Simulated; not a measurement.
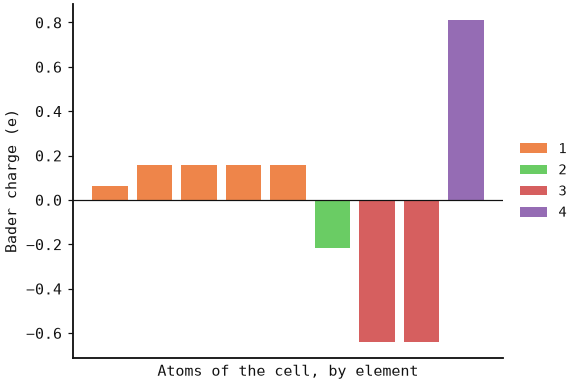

Bader charges of the atoms (positive: electrons lost).

The material is CsAu$_{5}$SeS$_{2}$, space group P4/mmm, 9 atoms in the cell, a structure borrowed from another compound.

Method: DFT with a composed functional (r2SCAN exchange, PBEsol correlation), PAW plane waves, no spin polarisation, 8×8×3 k mesh, 500 eV cutoff.

Question: Which number is which element?

Answer: 1 is Au; 2 is Se; 3 is S; 4 is Cs. The Bader charges are Cs +0.81 e, Au from +0.06 to +0.16 e, Se −0.22 e and S −0.64 e.

The structure was built from a prototype or by substitution, so it need not be a known phase. The atoms aren't at rest in this cell (largest force 0.9 eV/Å), so the relaxed material can differ. The cell is at 5 GPa in this functional. Spin-orbit coupling is left out, which matters for Au.

Time and hardware: the run behind this (9 atoms in its input) needed 2.8 min (wall time) on one thread (processor not recorded). The program was a development build.
